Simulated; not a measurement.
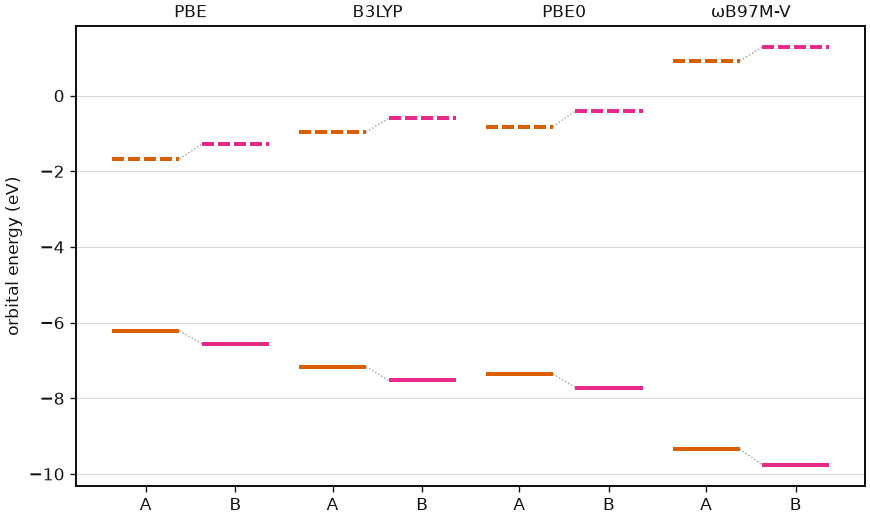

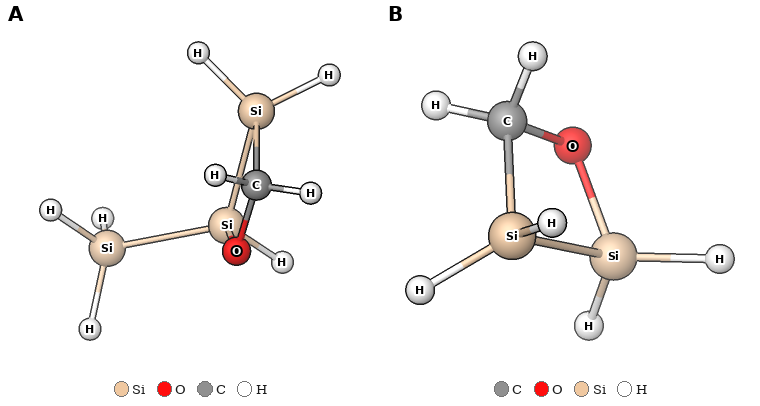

One change: A, CH₈OSi₃ (SMILES [SiH3][Si@@H]1OC[SiH2]1), becomes B, CH₆OSi₂ (SMILES C1O[SiH2][SiH2]1). SiH₃ on Si is replaced by H. HOMO (solid) and LUMO (dashed) computed in def2-TZVPP at PBE0-D4/def2-TZVP geometries, both minima by their frequencies, gas phase. Empty levels above zero depend strongly on the basis.

What does the change do to HOMO and LUMO?

PBE: the HOMO falls by 0.35 eV, the LUMO rises by 0.39 eV, and the separation goes from 4.55 to 5.28 eV. B3LYP: the HOMO falls by 0.37 eV, the LUMO rises by 0.37 eV, and the separation goes from 6.20 to 6.93 eV. PBE0: the HOMO falls by 0.36 eV, the LUMO rises by 0.41 eV, and the separation goes from 6.54 to 7.31 eV. ωB97M-V: the HOMO falls by 0.42 eV, the LUMO rises by 0.36 eV, and the separation goes from 10.26 to 11.04 eV.

Do the functionals agree on the effect?

They agree on the direction for both levels; the HOMO shift lies between −0.42 and −0.35 eV and the LUMO shift between 0.36 and 0.41 eV, while the separations themselves differ by up to 5.8 eV between functionals.
